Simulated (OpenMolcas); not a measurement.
**Single-point calculation of C2H4S (charge +1) (part 1 of 2)**

System: C2H4S, charge +1, multiplicity 2.
Method: CASPT2/ANO-L-VTZP (OpenMolcas 26.06).

The geometry is that of the parent species in another charge or spin state. The geometry comes from this level: PBE0-D4/def2-TZVP.

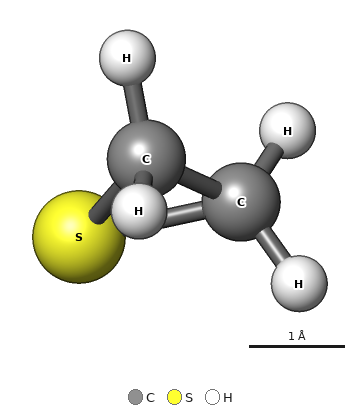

Figure 1. The input geometry (ball-and-stick view, seen at a tilt).

**Input file**
```
* C2H4S CASPT2
>>> EXPORT MOLCAS_PRINT=2

&GATEWAY
 COORD
 7
 angstrom
 C       -0.515770       0.123480      -0.520180
 C        0.600760      -0.036080       0.435470
 S       -0.898110      -0.923600       0.895080
 H       -0.448740      -0.388430      -1.473330
 H       -1.032050       1.076250      -0.547280
 H        0.855300       0.806520       1.068140
 H        1.438610      -0.658150       0.142080
 BASIS = ANO-L-VTZP
 GROUP = NoSym
 RICD

&SEWARD

&RASSCF
 FILEORB = $CurrDir/step2.RasOrb
 SPIN = 2
 NACTEL = 1 0 0
 INACTIVE = 15
 RAS2 = 2
 ORBLISTING = Nothing
 ORBAPPEAR = Compact

&CASPT2
 IMAGINARY = 0.2
```

Machine: 1 thread of Arm Neoverse V2, 24 GiB of memory available, shared host.

Launch command:
```bash
export MOLCAS_MEM=1860
pymolcas step4.inp > step4.log
```

**The program's output**
```
--- Start Module: gateway ---

                                              &GATEWAY

                       available to each process: 1.9 GB of memory, 1 thread

++    Symmetry information:
      ---------------------

                    Character Table for C1

                             E
                    a        1  x, y, xy, Rz, z, xz, Ry, yz, Rx, I
--

++    Basis set information:
      ----------------------

      Basis set label: C.ANO-L...4S3P2D1F.

      Electronic valence basis set:
      ------------------
      Associated Effective Charge   6.000000 au
      Associated Actual Charge      6.000000 au
      Nuclear Model: Point charge

      Shell  nPrim  nBasis  Cartesian Spherical Contaminant
         s      14       4        X
         p       9       3        X
         d       4       2                 X
         f       3       1                 X

      Basis set label: S.ANO-L...5S4P2D1F.

      Electronic valence basis set:
      ------------------
      Associated Effective Charge  16.000000 au
      Associated Actual Charge     16.000000 au
      Nuclear Model: Point charge

      Shell  nPrim  nBasis  Cartesian Spherical Contaminant
         s      17       5        X
         p      12       4        X
         d       5       2                 X
         f       4       1                 X

      Basis set label: H.ANO-L...3S2P1D.

      Electronic valence basis set:
      ------------------
      Associated Effective Charge   1.000000 au
      Associated Actual Charge      1.000000 au
      Nuclear Model: Point charge

      Shell  nPrim  nBasis  Cartesian Spherical Contaminant
         s       8       3        X
         p       4       2        X
         d       3       1                 X
--

++    Molecular structure info:
      -------------------------

                    ************************************************
                    **** Cartesian Coordinates / bohr, angstrom ****
                    ************************************************

     Center  Label                x              y              z                     x              y              z
        1      C1              -0.974664       0.233343      -0.982998             -0.515770       0.123480      -0.520180
        2      C2               1.135272      -0.068181       0.822919              0.600760      -0.036080       0.435470
        3      S3              -1.697182      -1.745351       1.691456             -0.898110      -0.923600       0.895080
        4      H4              -0.847996      -0.734026      -2.784190             -0.448740      -0.388430      -1.473330
        5      H5              -1.950292       2.033818      -1.034209             -1.032050       1.076250      -0.547280
        6      H6               1.616283       1.524102       2.018492              0.855300       0.806520       1.068140
        7      H7               2.718579      -1.243723       0.268492              1.438610      -0.658150       0.142080

                    ***************************************
                    *    InterNuclear Distances / bohr    *
                    ***************************************

               1 C1            2 C2            3 S3            4 H4            5 H5            6 H6
    1 C1       0.000000
    2 C2       2.793579        0.000000
    3 S3       3.404404        3.404416        0.000000
    4 H4       2.048449        4.169885        4.666402        0.000000
    5 H5       2.048458        4.169896        4.666415        3.455206        0.000000
    6 H6       4.169893        2.048446        4.666404        5.851288        4.722208        0.000000
    7 H7       4.169892        2.048450        4.666412        4.722194        5.851296        3.455201

               7 H7
    7 H7       0.000000

                    *******************************************
                    *    InterNuclear Distances / angstrom    *
                    *******************************************

               1 C1            2 C2            3 S3            4 H4            5 H5            6 H6
    1 C1       0.000000
    2 C2       1.478298        0.000000
    3 S3       1.801533        1.801539        0.000000
    4 H4       1.083993        2.206608        2.469353        0.000000
    5 H5       1.083997        2.206614        2.469361        1.828416        0.000000
    6 H6       2.206612        1.083991        2.469354        3.096368        2.498885        0.000000
    7 H7       2.206612        1.083993        2.469359        2.498877        3.096372        1.828413

               7 H7
    7 H7       0.000000

                    **************************************
                    *    Valence Bond Angles / degree    *
                    **************************************
                          Atom centers                 Phi
                      2 C2       1 C1       4 H4       118.08
                      2 C2       1 C1       5 H5       118.08
                      4 H4       1 C1       5 H5       115.00
                      1 C1       2 C2       6 H6       118.08
                      1 C1       2 C2       7 H7       118.08
                      6 H6       2 C2       7 H7       115.00

           ***************************************************************
           *              Valence Dihedral Angles / degree               *
           ***************************************************************
                    Atom centers                       Phi1     Phi2     Theta
           4 H4       1 C1       2 C2       6 H6        118.08   118.08   145.85
           4 H4       1 C1       2 C2       7 H7        118.08   118.08    -0.00
           5 H5       1 C1       2 C2       6 H6        118.08   118.08     0.00
           5 H5       1 C1       2 C2       7 H7        118.08   118.08  -145.85
--

            Nuclear Potential Energy            101.81506696 au

--- Stop Module: gateway /rc=_RC_ALL_IS_WELL_ ---
--- Module gateway spent 1 second ---

--- Start Module: seward ---

                                              &SEWARD

                       available to each process: 1.9 GB of memory, 1 thread

               SEWARD will generate:
                  Multipole Moment integrals up to order  2
                  Kinetic Energy integrals
                  Nuclear Attraction integrals (point charge)
                  One-Electron Hamiltonian integrals
                  Velocity integrals
                  Orbital angular momentum around ( -0.8464  -0.8704   0.8435 )
                  Velocity quadrupole around ( -0.8464  -0.8704   0.8435 )
                  RI decomposed two-electron repulsion integrals stored Cholesky style
                   - acCD auxiliary basis
                   - CD Threshold:   1.00E-04

                   Integrals are discarded if absolute value <: 1.00E-14
                   Integral cutoff threshold is set to       <: 1.00E-16

            Nuclear Potential Energy            101.81506696 au

      Basis set specifications :
      Symmetry species         a
      Basis functions          150

--- Stop Module: seward /rc=_RC_ALL_IS_WELL_ ---
--- Module seward spent 6 seconds ---

--- Start Module: rasscf ---

                                              &RASSCF

                       available to each process: 1.9 GB of memory, 1 thread

      Header of the ONEINT file:
      --------------------------

      OrdInt status: non-squared

      Cartesian coordinates in angstrom:
      -----------------------------------------------------
      No.  Label        X            Y            Z
      -----------------------------------------------------
       1   C1        -0.51577000   0.12348000  -0.52018000
       2   C2         0.60076000  -0.03608000   0.43547000
       3   S3        -0.89811000  -0.92360000   0.89508000
       4   H4        -0.44874000  -0.38843000  -1.47333000
       5   H5        -1.03205000   1.07625000  -0.54728000
       6   H6         0.85530000   0.80652000   1.06814000
       7   H7         1.43861000  -0.65815000   0.14208000
      -----------------------------------------------------
      Nuclear repulsion energy =  101.81506696

++    Wave function specifications:
      -----------------------------

      Number of closed shell electrons          30
      Number of electrons in active shells       1
      Max number of holes in RAS1 space          0
      Max nr of electrons in RAS3 space          0
      Number of inactive orbitals               15
      Number of active orbitals                  2
      Number of secondary orbitals             133
      Spin quantum number                      0.5
      State symmetry                             1
--

++    Orbital specifications:
      -----------------------

      Symmetry species                           1
                                                 a
      Frozen orbitals                            0
      Inactive orbitals                         15
      Active orbitals                            2
      RAS1 orbitals                              0
      RAS2 orbitals                              2
      RAS3 orbitals                              0
      Secondary orbitals                       133
      Deleted orbitals                           0
      Number of basis functions                150
--

++    CI expansion specifications:
      ----------------------------

      Number of CSFs                             2
      Number of determinants                     2
      Number of root(s) required                 1
      Root chosen for geometry opt.              1
      CI root used                               1

      highest root included in the CI            1
      max. size of the explicit Hamiltonian      2
--

++    Optimization specifications:
      ----------------------------

      RASSCF algorithm: LK RI/DF
      Maximum number of macro iterations       200
      Maximum number of SX iterations          100
      Threshold for RASSCF energy            1.000E-08
      Threshold for max MO rotation          1.000E-01
      Threshold for max BLB element          1.000E-04
      Level shift parameter                  5.000E-01
      Make Quasi-Newton update
--

      The MO-coefficients are taken from the file:
      step2.RasOrb
      Title: RASSCF average (pseudo-natural) orbitals

      Total molecular charge    1.00

      ************************************************************************************************************************
      *                                            Wave function control section                                             *
      ************************************************************************************************************************

                                         RASSCF iterations: Energy and convergence statistics
                                         ----------------------------------------------------
```

The OpenMolcas run behind this (7 atoms in its input) took 36 s of wall time on one thread of Arm Neoverse V2. The machine was shared, so the time is rough.
